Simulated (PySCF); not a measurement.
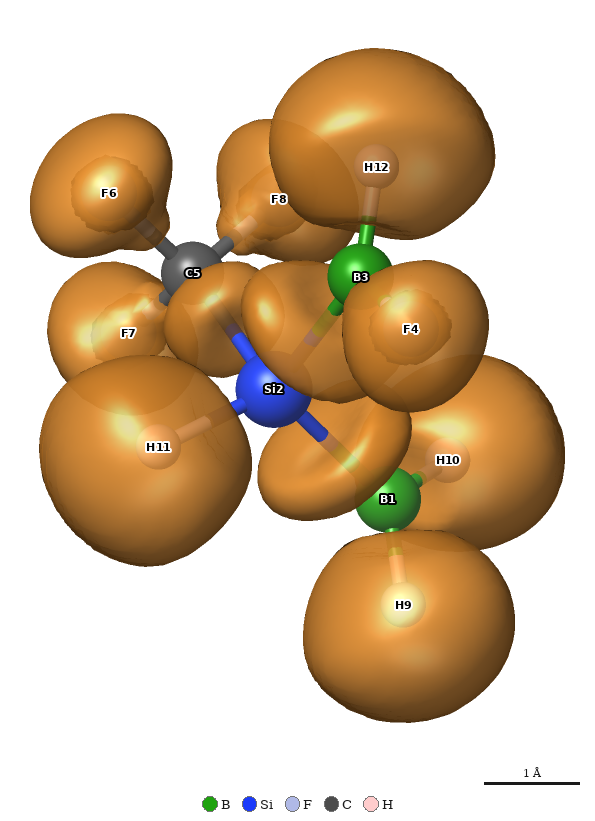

CH₄B₂F₄Si. Isosurface of the ELF at 0.75 (orange), seen at an oblique angle. Core shells and regions of very low density are left out.

Geometry: GFN2-xTB.

Method: PySCF 2.14.0, B3LYP/def2-SVPD, SCF density, gas phase.

```yaml
atoms:
  - { symbol: B, position_ang: [-0.7599, 1.8013, -0.3994] }
  - { symbol: Si, position_ang: [-0.1292, 0.2115, 0.5521] }
  - { symbol: B, position_ang: [-1.3433, -1.3622, 0.4283] }
  - { symbol: F, position_ang: [-2.4857, -1.3077, 1.0729] }
  - { symbol: C, position_ang: [1.5418, -0.3704, -0.3185] }
  - { symbol: F, position_ang: [2.1045, -1.4518, 0.2610] }
  - { symbol: F, position_ang: [2.5007, 0.5792, -0.3403] }
  - { symbol: F, position_ang: [1.3305, -0.7110, -1.6115] }
  - { symbol: H, position_ang: [-1.2988, 2.6690, 0.1672] }
  - { symbol: H, position_ang: [-0.6719, 1.8899, -1.5619] }
  - { symbol: H, position_ang: [0.3929, 0.3937, 1.9257] }
  - { symbol: H, position_ang: [-1.1804, -2.3421, -0.2016] }
```

**Where are the electrons localised?**

The surface consists of two regions between bonded B–Si atoms (shared pairs), one region between bonded C–Si atoms (shared pairs), four regions around hydrogen nuclei and four regions on F in which the atom's valence shell and bonds are merged.

Values along some short contacts:
B–F (1.31 Å): the ELF peaks at about 0.85 between the atoms; a polar covalent bond. C–F (1.35 Å): the ELF peaks at about 0.85 between the atoms: a shared but strongly polarised pair.

Run time: the TDDFT B3LYP/def2-SVPD run behind this (12 atoms in its input) took 50 s of wall time on one thread of Intel Xeon at 2.7 GHz, with a peak memory of 0.84 GiB. The host was shared, so the time is rough.
